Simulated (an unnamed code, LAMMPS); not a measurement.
# Localised basis functions on amorphous poly(propylene oxide) (as short chains C35O12H72) at 380 K (238 atoms), part 4 of 4

Wanted: errors and times of a linear-scaling basis for amorphous poly(propylene oxide) (as short chains C35O12H72) at 380 K (238 atoms). A setting counts as converged where the r.m.s. difference of forces stays under 1 % of the r.m.s. force.

unnamed code; Kohn-Sham DFT, PBE+D3(BJ), PAW (set soft_2), plane waves.

The cell: 70 C, 24 O and 144 H. The network of contacts between molecules at the start is that of the classical potential that made the cell. The density was typed from a rule of thumb and may lie off the real one at this temperature. Only the Γ point is sampled, in a cell whose shortest periodic width is 13 Å.

So far. Step 14 (A changed input): The fault in the input: levels asked of a truncated density matrix (basis.ecutwfc removed, support_functions.accuracy = "low" and support_functions.density_matrix.truncated = {}). The fix is to ask for no levels or populations, or keep the full density matrix. Step 15 (With scf.convergence.dr2_threshold = 1e-11 and …): Forces differ from the reference by 21 meV/Å r.m.s., 2.3 % of their size.

## (19) Local order

Bonds and neighbours are counted at the geometry of the runs.

Density 0.936 g/cm³, 10.21 Å³ an atom.

g(r), total and by pair (bins of 0.2 Å):

| r (Å) | total | H-H | H-C | H-O | C-C | C-O | O-O |
| --- | --- | --- | --- | --- | --- | --- | --- |
| 1.00 | 2.50 | 0.00 | 7.00 | 0.00 | 0.00 | 0.00 | 0.00 |
| 1.20 | 1.64 | 0.00 | 4.59 | 0.00 | 0.00 | 0.00 | 0.00 |
| 1.40 | 0.90 | 0.00 | 0.00 | 0.00 | 1.47 | 13.07 | 0.00 |
| 1.60 | 0.79 | 0.71 | 0.00 | 0.00 | 6.00 | 0.25 | 0.00 |
| 1.80 | 0.84 | 2.29 | 0.00 | 0.00 | 0.00 | 0.00 | 0.00 |
| 2.00 | 0.81 | 0.27 | 0.86 | 3.29 | 0.00 | 0.00 | 0.00 |
| 2.20 | 1.40 | 0.80 | 2.33 | 1.93 | 0.08 | 0.56 | 0.00 |
| 2.40 | 1.14 | 1.13 | 0.34 | 1.10 | 2.26 | 4.67 | 0.00 |
| 2.60 | 1.24 | 1.21 | 0.96 | 2.60 | 0.72 | 1.24 | 0.00 |
| 2.80 | 1.01 | 1.02 | 1.12 | 1.36 | 0.25 | 0.72 | 0.86 |
| 3.00 | 0.81 | 1.03 | 0.69 | 0.69 | 0.79 | 0.45 | 1.10 |
| 3.20 | 0.62 | 0.73 | 0.62 | 0.65 | 0.15 | 0.40 | 1.62 |
| 3.40 | 0.84 | 0.84 | 0.97 | 1.15 | 0.20 | 0.35 | 0.29 |
| 3.60 | 0.85 | 0.98 | 0.83 | 0.53 | 0.93 | 0.49 | 2.03 |
| 3.80 | 0.95 | 1.12 | 0.92 | 0.82 | 0.72 | 0.64 | 1.18 |
| 4.00 | 0.91 | 0.89 | 1.13 | 0.91 | 0.57 | 0.44 | 0.00 |
| 4.20 | 1.00 | 0.99 | 1.06 | 0.94 | 1.16 | 0.65 | 0.37 |
| 4.40 | 1.14 | 1.15 | 1.19 | 0.89 | 1.36 | 0.77 | 1.39 |
| 4.60 | 1.09 | 1.21 | 1.05 | 1.01 | 1.07 | 0.81 | 0.81 |
| 4.80 | 1.04 | 1.02 | 1.11 | 0.84 | 1.20 | 0.99 | 0.29 |
| 5.00 | 1.02 | 1.04 | 0.98 | 1.01 | 1.19 | 1.08 | 0.67 |
| 5.20 | 1.04 | 0.99 | 1.08 | 1.07 | 1.09 | 0.86 | 1.24 |
| 5.40 | 1.01 | 0.93 | 1.08 | 0.92 | 1.02 | 1.26 | 0.58 |
| 5.60 | 0.95 | 0.97 | 0.88 | 1.08 | 1.10 | 0.90 | 0.96 |
| 5.80 | 1.08 | 1.02 | 1.05 | 1.12 | 1.01 | 1.47 | 1.08 |
| 6.00 | 1.00 | 0.95 | 0.93 | 1.11 | 1.10 | 1.27 | 1.48 |
| 6.20 | 0.93 | 0.91 | 0.98 | 0.95 | 0.86 | 0.94 | 0.78 |
| 6.40 | 1.03 | 1.02 | 0.99 | 1.08 | 1.08 | 1.14 | 0.90 |

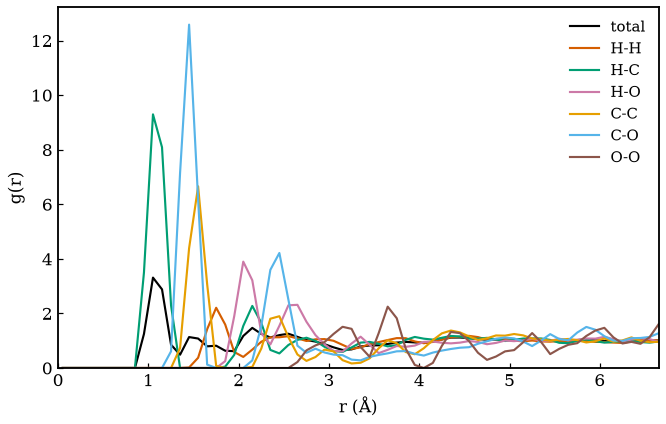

Pair distribution functions, lightly smoothed.

Bonds by pair of elements; cutoffs follow the first minimum of g(r), held within bounds set by covalent radii, and pairs that aren't listed don't count as bonded:

```
pair A-B  cutoff (Å)  bonds  mean length (Å)  spread (Å)  shortest (Å)  B about A  A about B
     H-C        1.34    144             1.09       0.034          1.03          1       2.06
     C-C        1.85     44             1.53       0.037          1.45       1.26       1.26
     C-O        1.73     48             1.44       0.029          1.36      0.686          2
```

How many atoms have how many bonded neighbours:

| element | mean | 1 | 2 | 4 |
| --- | --- | --- | --- | --- |
| C | 4 | 0 | 0 | 70 |
| H | 1 | 144 | 0 | 0 |
| O | 2 | 0 | 24 | 0 |

With the cutoffs above, all C atoms have 4, all H atoms have 1 and all O atoms have 2 bonded neighbours.

Local excerpt of 10 atoms (numbers count through the whole input) about C143, which bears the longest force; x, y, z are measured from there.

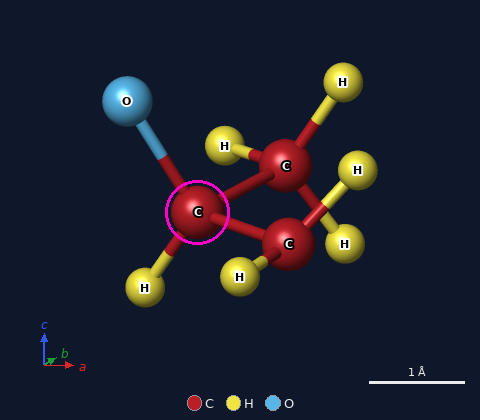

The atoms of the table, within 2.2 Å (arrows a, b, c point along x, y, z); some may hide others; the central atom is ringed.

```csv
atom,x,y,z,distance (Å),bonds,Löwdin charge (e),Fx,Fy,Fz (eV/Å)
C143,0.00,0.00,0.00,0.00,4,0.11,0.88,3.21,2.07
H202,-0.63,0.16,-0.86,1.08,1,0.18,-0.59,-0.98,-0.52
O145,-0.65,-0.39,1.21,1.43,2,-0.34,0.21,-1.27,-0.70
C142,1.25,-0.73,-0.16,1.45,4,-0.08,1.08,-0.33,-2.53
C144,0.51,1.42,0.30,1.54,4,-0.46,0.19,0.22,-0.37
H201,1.04,-1.74,-0.35,2.06,1,0.18,0.13,-2.03,0.38
H203,-0.36,2.02,0.37,2.09,1,0.20,-1.07,1.09,0.76
H200,1.94,-0.51,0.63,2.10,1,0.17,0.16,-0.39,1.05
H205,1.03,1.86,-0.58,2.20,1,0.19,0.22,-0.45,0.36
H204,1.14,1.44,1.22,2.21,1,0.17,-0.41,0.13,-0.54
```

The column of bonds counts only the pairs H-C within 1.34 Å, C-C within 1.85 Å, C-O within 1.73 Å; other neighbours, such as metal atoms beside each other in a compound, aren't counted, and periodic images can show an atom twice.

## (20) Outcome

| Quantity | Value |
| --- | --- |
| free energy per atom | -140.6503 eV/atom |
| pressure | 1.258 GPa |
| r.m.s. force component | 0.9542 eV/Å |
| gap (highest filled to lowest empty level) | 4.37 eV |
| wall time of the 11 DFT runs | 19 min |

What this shows: Against plane waves at 750 eV, the forces differ by 0.46 meV/Å (0.048 %) with support functions medium, and by 0.37 meV/Å in the closest run (support functions high). At 238 atoms the fastest of the runs at a preset level, support functions low, takes 2.0 times the time of plane waves, in 12 SCF cycles against 10. Differences between support functions and plane waves include what basis error the plane-wave run still has. As the density matrix cut goes from 8 to 20 Å, the force difference goes from 0.48 to 0.48 meV/Å, and the time from 1.8 min to 1.8 min.

The highest filled and lowest empty levels differ by 4.37 eV (at Γ alone); a semilocal functional tends to put such gaps too low. In a disordered cell it changes from sample to sample, and tail or defect levels can set it. With the cutoffs above, all C atoms have 4, all H atoms have 1 and all O atoms have 2 bonded neighbours.

What to keep in mind: The force components of 0.95 eV/Å r.m.s. come partly from thermal motion and partly from the difference between the classical potential and DFT, above all in bond lengths inside molecules. The pressure of a single frame lacks the kinetic term. Charged cells carry a uniform neutralising background, with no correction for images.

Wall times in the study that this comes from, which may hold more runs than are used here (H72C35O12, 238 atoms), on shared hosts:

| program | run | level | charge | k-mesh | cutoff | hardware | runs | wall time |
| --- | --- | --- | --- | --- | --- | --- | --- | --- |
| unnamed code | SCF and DOS | PBE+D3(BJ) | 0 | 1×1×1 | 420 eV | 8 threads of Arm Neoverse V2 | 1 | 31 s |
| unnamed code | SCF | PBE+D3(BJ) | 0 | 1×1×1 | 750 eV | 8 threads of Arm Neoverse V2 | 1 | 30 s |
| unnamed code | SCF | PBE+D3(BJ), medium-accuracy support functions | 0 | 1×1×1 | 464 eV | 8 threads of Arm Neoverse V2 | 4 | 1.8 to 1.9 min each |
| unnamed code | SCF | PBE+D3(BJ), low-accuracy support functions | 0 | 1×1×1 | 420 eV | 8 threads of Arm Neoverse V2 | 1 | 60 s |
| unnamed code | SCF | PBE+D3(BJ), high-accuracy support functions | 0 | 1×1×1 | 631 eV | 8 threads of Arm Neoverse V2 | 1 | 5.3 min |
| unnamed code | SCF (ended with an error) | PBE+D3(BJ), medium-accuracy support functions | 0 | – | – | 8 threads of Arm Neoverse V2 | 1 | 0.03 s |
| unnamed code | SCF (altered settings) | PBE+D3(BJ), medium-accuracy support functions | 0 | 1×1×1 | 464 eV | 8 threads of Arm Neoverse V2 | 2 | 1.8 min each |
| unnamed code | SCF (ended with an error) | PBE+D3(BJ), low-accuracy support functions | 0 | – | – | 8 threads of Arm Neoverse V2 | 1 | 0.03 s |
| unnamed code | SCF and DOS | PBE+D3(BJ) | -1 | 1×1×1 | 420 eV | 8 threads of Arm Neoverse V2 | 1 | 51 s |

[Logs are printed without paths, hosts, clocks, repeated set-up lines and the standing remarks that a program may print on its own settings, such as how far it seeks lower states.]

[Hosts, paths, dates, database ids (printed as entryN), source tags and the programs' standing remarks are cut or masked in the printed files.]
